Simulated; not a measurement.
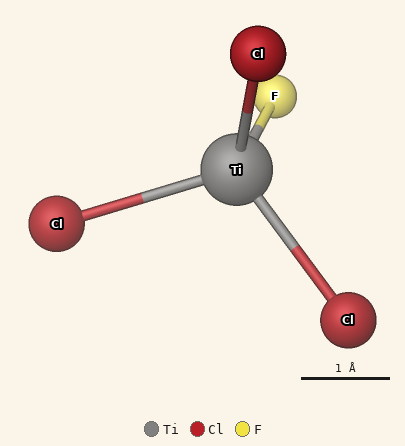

Fig. 1: The input geometry (ball-and-stick view, seen at a tilt). Sticks mark near contacts. Bond lengths as drawn: Cl–Ti 2.16 Å and F–Ti 1.71 Å.

# Run report: TiCl$_{3}$F, molecular dynamics (part 1 of 3)

System: TiCl$_{3}$F.
Method: RKS CAM-B3LYP-D4/def2-SVP.

One setting was made poor on purpose. It belongs to a series of runs on one base structure; here: dynamics from the start.

## Input
```yaml
crystal:
  periodic: [false, false, false]
  atoms:
    - { symbol: Ti, position_ang: [0.015485, 0.025951, 0.01105] }
    - { symbol: Cl, position_ang: [0.003865, 0.006387, 2.167487] }
    - { symbol: Cl, position_ang: [2.044936, 0.006398, -0.718125] }
    - { symbol: Cl, position_ang: [-1.01614, 1.773603, -0.7185] }
    - { symbol: F, position_ang: [-0.791446, -1.37174, -0.559713] }
basis:
  gaussian: { orbitals: def2-SVP }
hamiltonian:
  xc: cam_b3lyp
  dispersion: d4
md:
  timestep: 2.0
  n_steps: 100
  ensemble: nvt_nose_hoover
  temperature: 500.0
  initial_velocities: maxwell_boltzmann
  seed: 280085
  nose_hoover: { tau: 1.0, chain_length: 1 }
```

Hardware: 2 threads of Arm Neoverse V2, 24 GiB of memory available, shared host.

Run as:
```bash
dft run input.yaml --threads 2 --pin off --max-ram 3072MiB --backend cpu --events-out ev --progress --plain --runs-dir out
```

## Output
```
Engine: dft, aarch64-unknown-linux-gnu
Functional definition: CAM-B3LYP
  parameter alpha = 0.19
  parameter beta = 0.46
  parameter omega = 0.33/bohr
  parameter ac = 0.81
  exchange = (1 - alpha - beta)*b88_x + beta*b88_x_sr(omega) + alpha*exact_x + beta*exact_x_lr(omega)
  correlation = (1 - ac)*vwn5_c + ac*lyp_c
1050 factors; integrals over basis functions are off by at most 1.2e-4 eV
275 factors; integrals over basis functions are off by at most 9.6e-7 eV
mean field evaluation 1: about -63385.4392 eV, gradient 5.0e1 eV
mean field evaluation 2: about -63266.4068 eV, gradient 3.0e2 eV
mean field evaluation 4: about -63391.5470 eV, gradient 6.2e0 eV
mean field evaluation 8: about -63391.6622 eV, gradient 2.3e-1 eV
mean field evaluation 16: about -63391.6623 eV, gradient 1.8e-5 eV
mean field -63391.66231530 eV, -2329.6006216752 hartree, gradient 1.8e-5 eV, S^2 0.000000; 0 other end points of the search recorded, 0 dependent functions left out
the calculation of the forces begins
reference -63391.66248636 eV, -2329.6006279615 hartree; 41, 41 occupied and 58, 58 virtual orbitals, 1050 factors
md step     0: t =     0.00 fs  T =   500.0 K  F+E_penalty+E_count = -63391.83855076 eV  E_kin = 0.193890 eV  conserved = -63391.64466076 eV  (31 SCF iters)
these checks for a lower state are left out or cut short: starts, cluster_reference, orbital_swaps, neighbouring_geometries, increment
1050 factors; integrals over basis functions are off by at most 1.3e-4 eV
275 factors; integrals over basis functions are off by at most 9.6e-7 eV
mean field -63391.65436875 eV, -2329.6003296449 hartree, gradient 1.6e-5 eV, S^2 0.000000; 0 other end points of the search recorded, 0 dependent functions left out
the calculation of the forces begins
reference -63391.65453984 eV, -2329.6003359323 hartree; 41, 41 occupied and 58, 58 virtual orbitals, 1050 factors
md step     1: t =     2.00 fs  T =   496.6 K  F+E_penalty+E_count = -63391.83068422 eV  E_kin = 0.192565 eV  conserved = -63391.64453936 eV  (36 SCF iters)
[... from here on the SCF iterations and repeated set-up lines of each step are left out, up to the last step ...]
md step     2: t =     4.00 fs  T =   499.5 K  F+E_penalty+E_count = -63391.80831557 eV  E_kin = 0.193691 eV  conserved = -63391.64407744 eV  (35 SCF iters)
md step     3: t =     6.00 fs  T =   497.5 K  F+E_penalty+E_count = -63391.77568313 eV  E_kin = 0.192911 eV  conserved = -63391.64336693 eV  (35 SCF iters)
md step     4: t =     8.00 fs  T =   500.5 K  F+E_penalty+E_count = -63391.74102870 eV  E_kin = 0.194087 eV  conserved = -63391.64267800 eV  (35 SCF iters)
md step     5: t =    10.00 fs  T =   501.0 K  F+E_penalty+E_count = -63391.71383878 eV  E_kin = 0.194295 eV  conserved = -63391.64236158 eV  (35 SCF iters)
md step     6: t =    12.00 fs  T =   500.7 K  F+E_penalty+E_count = -63391.70002499 eV  E_kin = 0.194170 eV  conserved = -63391.64257316 eV  (35 SCF iters)
md step     7: t =    14.00 fs  T =   501.3 K  F+E_penalty+E_count = -63391.69709023 eV  E_kin = 0.194389 eV  conserved = -63391.64308862 eV  (36 SCF iters)
md step     8: t =    16.00 fs  T =   498.1 K  F+E_penalty+E_count = -63391.69739287 eV  E_kin = 0.193141 eV  conserved = -63391.64352961 eV  (37 SCF iters)
md step     9: t =    18.00 fs  T =   501.0 K  F+E_penalty+E_count = -63391.69400866 eV  E_kin = 0.194272 eV  conserved = -63391.64368258 eV  (37 SCF iters)
md step    10: t =    20.00 fs  T =   497.2 K  F+E_penalty+E_count = -63391.68385104 eV  E_kin = 0.192787 eV  conserved = -63391.64354706 eV  (38 SCF iters)
md step    11: t =    22.00 fs  T =   501.3 K  F+E_penalty+E_count = -63391.66753329 eV  E_kin = 0.194402 eV  conserved = -63391.64324364 eV  (38 SCF iters)
md step    12: t =    24.00 fs  T =   497.9 K  F+E_penalty+E_count = -63391.64795256 eV  E_kin = 0.193068 eV  conserved = -63391.64291207 eV  (38 SCF iters)
md step    13: t =    26.00 fs  T =   501.5 K  F+E_penalty+E_count = -63391.62888903 eV  E_kin = 0.194490 eV  conserved = -63391.64265627 eV  (38 SCF iters)
md step    14: t =    28.00 fs  T =   499.5 K  F+E_penalty+E_count = -63391.61340431 eV  E_kin = 0.193700 eV  conserved = -63391.64252407 eV  (38 SCF iters)
md step    15: t =    30.00 fs  T =   500.8 K  F+E_penalty+E_count = -63391.60327110 eV  E_kin = 0.194191 eV  conserved = -63391.64252699 eV  (38 SCF iters)
md step    16: t =    32.00 fs  T =   500.7 K  F+E_penalty+E_count = -63391.59808932 eV  E_kin = 0.194158 eV  conserved = -63391.64265492 eV  (38 SCF iters)
md step    17: t =    34.00 fs  T =   498.8 K  F+E_penalty+E_count = -63391.59563067 eV  E_kin = 0.193441 eV  conserved = -63391.64288940 eV  (33 SCF iters)
md step    18: t =    36.00 fs  T =   500.9 K  F+E_penalty+E_count = -63391.59194166 eV  E_kin = 0.194258 eV  conserved = -63391.64319514 eV  (38 SCF iters)
md step    19: t =    38.00 fs  T =   496.4 K  F+E_penalty+E_count = -63391.58189041 eV  E_kin = 0.192506 eV  conserved = -63391.64349856 eV  (38 SCF iters)
md step    20: t =    40.00 fs  T =   499.5 K  F+E_penalty+E_count = -63391.55946527 eV  E_kin = 0.193691 eV  conserved = -63391.64366902 eV  (37 SCF iters)
md step    21: t =    42.00 fs  T =   492.1 K  F+E_penalty+E_count = -63391.51823173 eV  E_kin = 0.190843 eV  conserved = -63391.64349096 eV  (37 SCF iters)
md step    22: t =    44.00 fs  T =   492.5 K  F+E_penalty+E_count = -63391.45169243 eV  E_kin = 0.190982 eV  conserved = -63391.64265669 eV  (37 SCF iters)
md step    23: t =    46.00 fs  T =   481.4 K  F+E_penalty+E_count = -63391.35354830 eV  E_kin = 0.186689 eV  conserved = -63391.64076693 eV  (36 SCF iters)
md step    24: t =    48.00 fs  T =   476.5 K  F+E_penalty+E_count = -63391.22137023 eV  E_kin = 0.184789 eV  conserved = -63391.63743521 eV  (36 SCF iters)
md step    25: t =    50.00 fs  T =   475.8 K  F+E_penalty+E_count = -63391.06050766 eV  E_kin = 0.184524 eV  conserved = -63391.63261001 eV  (36 SCF iters)
md step    26: t =    52.00 fs  T =   499.5 K  F+E_penalty+E_count = -63390.91265253 eV  E_kin = 0.193702 eV  conserved = -63391.62802371 eV  (37 SCF iters)
md step    27: t =    54.00 fs  T =   516.2 K  F+E_penalty+E_count = -63390.86617481 eV  E_kin = 0.200166 eV  conserved = -63391.62807275 eV  (37 SCF iters)
md step    28: t =    56.00 fs  T =   488.8 K  F+E_penalty+E_count = -63390.94595296 eV  E_kin = 0.189530 eV  conserved = -63391.63276714 eV  (37 SCF iters)
md step    29: t =    58.00 fs  T =   488.1 K  F+E_penalty+E_count = -63391.06616294 eV  E_kin = 0.189281 eV  conserved = -63391.63726814 eV  (37 SCF iters)
md step    30: t =    60.00 fs  T =   485.6 K  F+E_penalty+E_count = -63391.17349700 eV  E_kin = 0.188287 eV  conserved = -63391.63996454 eV  (37 SCF iters)
md step    31: t =    62.00 fs  T =   495.4 K  F+E_penalty+E_count = -63391.25751765 eV  E_kin = 0.192117 eV  conserved = -63391.64122287 eV  (38 SCF iters)
md step    32: t =    64.00 fs  T =   493.4 K  F+E_penalty+E_count = -63391.32171440 eV  E_kin = 0.191344 eV  conserved = -63391.64165269 eV  (38 SCF iters)
md step    33: t =    66.00 fs  T =   498.8 K  F+E_penalty+E_count = -63391.37289474 eV  E_kin = 0.193436 eV  conserved = -63391.64172627 eV  (38 SCF iters)
md step    34: t =    68.00 fs  T =   497.2 K  F+E_penalty+E_count = -63391.41787446 eV  E_kin = 0.192795 eV  conserved = -63391.64172765 eV  (38 SCF iters)
md step    35: t =    70.00 fs  T =   498.5 K  F+E_penalty+E_count = -63391.46085605 eV  E_kin = 0.193320 eV  conserved = -63391.64179242 eV  (33 SCF iters)
md step    36: t =    72.00 fs  T =   498.7 K  F+E_penalty+E_count = -63391.50426145 eV  E_kin = 0.193368 eV  conserved = -63391.64196114 eV  (38 SCF iters)
md step    37: t =    74.00 fs  T =   497.2 K  F+E_penalty+E_count = -63391.54766482 eV  E_kin = 0.192796 eV  conserved = -63391.64222476 eV  (38 SCF iters)
md step    38: t =    76.00 fs  T =   499.4 K  F+E_penalty+E_count = -63391.58981116 eV  E_kin = 0.193641 eV  conserved = -63391.64256118 eV  (38 SCF iters)
md step    39: t =    78.00 fs  T =   496.6 K  F+E_penalty+E_count = -63391.62810749 eV  E_kin = 0.192566 eV  conserved = -63391.64293648 eV  (38 SCF iters)
md step    40: t =    80.00 fs  T =   499.9 K  F+E_penalty+E_count = -63391.66008159 eV  E_kin = 0.193867 eV  conserved = -63391.64331081 eV  (36 SCF iters)
md step    41: t =    82.00 fs  T =   497.0 K  F+E_penalty+E_count = -63391.68313978 eV  E_kin = 0.192726 eV  conserved = -63391.64362909 eV  (37 SCF iters)
md step    42: t =    84.00 fs  T =   500.0 K  F+E_penalty+E_count = -63391.69521164 eV  E_kin = 0.193891 eV  conserved = -63391.64382200 eV  (37 SCF iters)
md step    43: t =    86.00 fs  T =   497.7 K  F+E_penalty+E_count = -63391.69512967 eV  E_kin = 0.192995 eV  conserved = -63391.64381134 eV  (37 SCF iters)
md step    44: t =    88.00 fs  T =   499.3 K  F+E_penalty+E_count = -63391.68337174 eV  E_kin = 0.193638 eV  conserved = -63391.64353666 eV  (37 SCF iters)
md step    45: t =    90.00 fs  T =   499.1 K  F+E_penalty+E_count = -63391.66299626 eV  E_kin = 0.193556 eV  conserved = -63391.64299950 eV  (37 SCF iters)
md step    46: t =    92.00 fs  T =   500.0 K  F+E_penalty+E_count = -63391.64083092 eV  E_kin = 0.193909 eV  conserved = -63391.64233299 eV  (37 SCF iters)
md step    47: t =    94.00 fs  T =   502.6 K  F+E_penalty+E_count = -63391.62639823 eV  E_kin = 0.194897 eV  conserved = -63391.64180847 eV  (37 SCF iters)
md step    48: t =    96.00 fs  T =   500.7 K  F+E_penalty+E_count = -63391.62819990 eV  E_kin = 0.194149 eV  conserved = -63391.64170650 eV  (37 SCF iters)
md step    49: t =    98.00 fs  T =   502.0 K  F+E_penalty+E_count = -63391.64765351 eV  E_kin = 0.194646 eV  conserved = -63391.64206071 eV  (36 SCF iters)
md step    50: t =   100.00 fs  T =   497.7 K  F+E_penalty+E_count = -63391.67833965 eV  E_kin = 0.192982 eV  conserved = -63391.64263750 eV  (37 SCF iters)
md step    51: t =   102.00 fs  T =   500.0 K  F+E_penalty+E_count = -63391.71147484 eV  E_kin = 0.193871 eV  conserved = -63391.64317418 eV  (38 SCF iters)
md step    52: t =   104.00 fs  T =   497.3 K  F+E_penalty+E_count = -63391.74045805 eV  E_kin = 0.192855 eV  conserved = -63391.64353698 eV  (37 SCF iters)
md step    53: t =   106.00 fs  T =   499.8 K  F+E_penalty+E_count = -63391.76203021 eV  E_kin = 0.193803 eV  conserved = -63391.64371231 eV  (32 SCF iters)
md step    54: t =   108.00 fs  T =   498.6 K  F+E_penalty+E_count = -63391.77557159 eV  E_kin = 0.193338 eV  conserved = -63391.64374363 eV  (37 SCF iters)
md step    55: t =   110.00 fs  T =   499.5 K  F+E_penalty+E_count = -63391.78180769 eV  E_kin = 0.193714 eV  conserved = -63391.64368651 eV  (37 SCF iters)
md step    56: t =   112.00 fs  T =   499.8 K  F+E_penalty+E_count = -63391.78219709 eV  E_kin = 0.193816 eV  conserved = -63391.64358727 eV  (37 SCF iters)
md step    57: t =   114.00 fs  T =   499.0 K  F+E_penalty+E_count = -63391.77831105 eV  E_kin = 0.193518 eV  conserved = -63391.64348181 eV  (37 SCF iters)
md step    58: t =   116.00 fs  T =   500.7 K  F+E_penalty+E_count = -63391.77151556 eV  E_kin = 0.194170 eV  conserved = -63391.64339639 eV  (36 SCF iters)
md step    59: t =   118.00 fs  T =   498.5 K  F+E_penalty+E_count = -63391.76273683 eV  E_kin = 0.193320 eV  conserved = -63391.64334921 eV  (36 SCF iters)
md step    60: t =   120.00 fs  T =   501.0 K  F+E_penalty+E_count = -63391.75215492 eV  E_kin = 0.194272 eV  conserved = -63391.64334790 eV  (37 SCF iters)
md step    61: t =   122.00 fs  T =   498.1 K  F+E_penalty+E_count = -63391.73914193 eV  E_kin = 0.193137 eV  conserved = -63391.64337946 eV  (36 SCF iters)
md step    62: t =   124.00 fs  T =   500.3 K  F+E_penalty+E_count = -63391.72235485 eV  E_kin = 0.194008 eV  conserved = -63391.64340294 eV  (37 SCF iters)
md step    63: t =   126.00 fs  T =   497.7 K  F+E_penalty+E_count = -63391.70015019 eV  E_kin = 0.193005 eV  conserved = -63391.64334497 eV  (37 SCF iters)
md step    64: t =   128.00 fs  T =   499.1 K  F+E_penalty+E_count = -63391.67171385 eV  E_kin = 0.193527 eV  conserved = -63391.64311619 eV  (37 SCF iters)
md step    65: t =   130.00 fs  T =   498.6 K  F+E_penalty+E_count = -63391.63812892 eV  E_kin = 0.193340 eV  conserved = -63391.64265615 eV  (37 SCF iters)
md step    66: t =   132.00 fs  T =   499.7 K  F+E_penalty+E_count = -63391.60455044 eV  E_kin = 0.193765 eV  conserved = -63391.64202337 eV  (37 SCF iters)
md step    67: t =   134.00 fs  T =   502.6 K  F+E_penalty+E_count = -63391.57986129 eV  E_kin = 0.194881 eV  conserved = -63391.64146121 eV  (37 SCF iters)
md step    68: t =   136.00 fs  T =   501.2 K  F+E_penalty+E_count = -63391.57372271 eV  E_kin = 0.194354 eV  conserved = -63391.64132251 eV  (37 SCF iters)
md step    69: t =   138.00 fs  T =   502.4 K  F+E_penalty+E_count = -63391.58864226 eV  E_kin = 0.194804 eV  conserved = -63391.64174574 eV  (37 SCF iters)
md step    70: t =   140.00 fs  T =   497.7 K  F+E_penalty+E_count = -63391.61714502 eV  E_kin = 0.193001 eV  conserved = -63391.64249426 eV  (38 SCF iters)
md step    71: t =   142.00 fs  T =   499.9 K  F+E_penalty+E_count = -63391.64774273 eV  E_kin = 0.193848 eV  conserved = -63391.64320987 eV  (33 SCF iters)
md step    72: t =   144.00 fs  T =   497.1 K  F+E_penalty+E_count = -63391.67133832 eV  E_kin = 0.192763 eV  conserved = -63391.64367319 eV  (37 SCF iters)
md step    73: t =   146.00 fs  T =   499.6 K  F+E_penalty+E_count = -63391.68321742 eV  E_kin = 0.193740 eV  conserved = -63391.64383793 eV  (37 SCF iters)
md step    74: t =   148.00 fs  T =   498.0 K  F+E_penalty+E_count = -63391.68216055 eV  E_kin = 0.193120 eV  conserved = -63391.64375694 eV  (37 SCF iters)
md step    75: t =   150.00 fs  T =   498.8 K  F+E_penalty+E_count = -63391.66904945 eV  E_kin = 0.193442 eV  conserved = -63391.64351435 eV  (37 SCF iters)
md step    76: t =   152.00 fs  T =   498.7 K  F+E_penalty+E_count = -63391.64582314 eV  E_kin = 0.193401 eV  conserved = -63391.64318441 eV  (37 SCF iters)
md step    77: t =   154.00 fs  T =   497.8 K  F+E_penalty+E_count = -63391.61523564 eV  E_kin = 0.193026 eV  conserved = -63391.64282157 eV  (37 SCF iters)
md step    78: t =   156.00 fs  T =   499.8 K  F+E_penalty+E_count = -63391.58016800 eV  E_kin = 0.193811 eV  conserved = -63391.64245678 eV  (37 SCF iters)
md step    79: t =   158.00 fs  T =   497.6 K  F+E_penalty+E_count = -63391.54422730 eV  E_kin = 0.192975 eV  conserved = -63391.64211243 eV  (37 SCF iters)
md step    80: t =   160.00 fs  T =   501.6 K  F+E_penalty+E_count = -63391.51114988 eV  E_kin = 0.194499 eV  conserved = -63391.64181552 eV  (37 SCF iters)
md step    81: t =   162.00 fs  T =   498.8 K  F+E_penalty+E_count = -63391.48491159 eV  E_kin = 0.193441 eV  conserved = -63391.64161854 eV  (37 SCF iters)
md step    82: t =   164.00 fs  T =   502.7 K  F+E_penalty+E_count = -63391.46848918 eV  E_kin = 0.194920 eV  conserved = -63391.64158745 eV  (37 SCF iters)
md step    83: t =   166.00 fs  T =   499.5 K  F+E_penalty+E_count = -63391.46245394 eV  E_kin = 0.193703 eV  conserved = -63391.64174794 eV  (38 SCF iters)
md step    84: t =   168.00 fs  T =   501.3 K  F+E_penalty+E_count = -63391.46460752 eV  E_kin = 0.194401 eV  conserved = -63391.64201342 eV  (37 SCF iters)
md step    85: t =   170.00 fs  T =   499.8 K  F+E_penalty+E_count = -63391.47144809 eV  E_kin = 0.193800 eV  conserved = -63391.64220079 eV  (37 SCF iters)
md step    86: t =   172.00 fs  T =   500.1 K  F+E_penalty+E_count = -63391.48107187 eV  E_kin = 0.193922 eV  conserved = -63391.64215189 eV  (38 SCF iters)
md step    87: t =   174.00 fs  T =   501.3 K  F+E_penalty+E_count = -63391.49529467 eV  E_kin = 0.194407 eV  conserved = -63391.64190846 eV  (38 SCF iters)
md step    88: t =   176.00 fs  T =   499.4 K  F+E_penalty+E_count = -63391.51823187 eV  E_kin = 0.193653 eV  conserved = -63391.64174858 eV  (38 SCF iters)
md step    89: t =   178.00 fs  T =   500.8 K  F+E_penalty+E_count = -63391.55221964 eV  E_kin = 0.194217 eV  conserved = -63391.64196915 eV  (33 SCF iters)
md step    90: t =   180.00 fs  T =   496.7 K  F+E_penalty+E_count = -63391.59344782 eV  E_kin = 0.192617 eV  conserved = -63391.64258758 eV  (37 SCF iters)
md step    91: t =   182.00 fs  T =   499.2 K  F+E_penalty+E_count = -63391.63391410 eV  E_kin = 0.193567 eV  conserved = -63391.64334668 eV  (37 SCF iters)
md step    92: t =   184.00 fs  T =   496.5 K  F+E_penalty+E_count = -63391.66549988 eV  E_kin = 0.192548 eV  conserved = -63391.64396080 eV  (37 SCF iters)
md step    93: t =   186.00 fs  T =   499.2 K  F+E_penalty+E_count = -63391.68292905 eV  E_kin = 0.193591 eV  conserved = -63391.64426285 eV  (37 SCF iters)
md step    94: t =   188.00 fs  T =   497.6 K  F+E_penalty+E_count = -63391.68415708 eV  E_kin = 0.192949 eV  conserved = -63391.64423036 eV  (37 SCF iters)
md step    95: t =   190.00 fs  T =   498.4 K  F+E_penalty+E_count = -63391.66965153 eV  E_kin = 0.193274 eV  conserved = -63391.64391979 eV  (37 SCF iters)
md step    96: t =   192.00 fs  T =   498.1 K  F+E_penalty+E_count = -63391.64173357 eV  E_kin = 0.193158 eV  conserved = -63391.64341634 eV  (37 SCF iters)
md step    97: t =   194.00 fs  T =   497.5 K  F+E_penalty+E_count = -63391.60466060 eV  E_kin = 0.192905 eV  conserved = -63391.64281692 eV  (37 SCF iters)
md step    98: t =   196.00 fs  T =   500.0 K  F+E_penalty+E_count = -63391.56411905 eV  E_kin = 0.193895 eV  conserved = -63391.64220948 eV  (37 SCF iters)
md step    99: t =   198.00 fs  T =   499.0 K  F+E_penalty+E_count = -63391.52791437 eV  E_kin = 0.193497 eV  conserved = -63391.64168869 eV  (37 SCF iters)
these checks for a lower state are left out or cut short: starts, cluster_reference, orbital_swaps, neighbouring_geometries, increment
1051 factors; integrals over basis functions are off by at most 1.4e-4 eV
275 factors; integrals over basis functions are off by at most 1.0e-6 eV
mean field -63391.32732721 eV, -2329.5883110902 hartree, gradient 1.8e-5 eV, S^2 0.000000; 0 other end points of the search recorded, 0 dependent functions left out
the calculation of the forces begins
reference -63391.32749782 eV, -2329.5883173598 hartree; 41, 41 occupied and 58, 58 virtual orbitals, 1051 factors
1051 factors; integrals over basis functions are off by at most 1.4e-4 eV
275 factors; integrals over basis functions are off by at most 1.0e-6 eV
mean field evaluation 832: about -63391.3273 eV, gradient 6.3e-3 eV
mean field -63391.32732721 eV, -2329.5883110902 hartree, gradient 1.8e-5 eV, S^2 0.000000; 1 other end points of the search recorded, 0 dependent functions left out
the calculation of the forces begins
reference -63391.32749782 eV, -2329.5883173598 hartree; 41, 41 occupied and 58, 58 virtual orbitals, 1051 factors
md step   100: t =   200.00 fs  T =   503.5 K  F+E_penalty+E_count = -63391.50435670 eV  E_kin = 0.195254 eV  conserved = -63391.64134752 eV  (33 SCF iters)
```

Cost: the CAM-B3LYP-D4/def2-SVP dynamics run behind this (5 atoms in its input) took 6.7 min (wall time) on 2 threads of Arm Neoverse V2. The machine was shared, so the time is rough. The program was a development build.
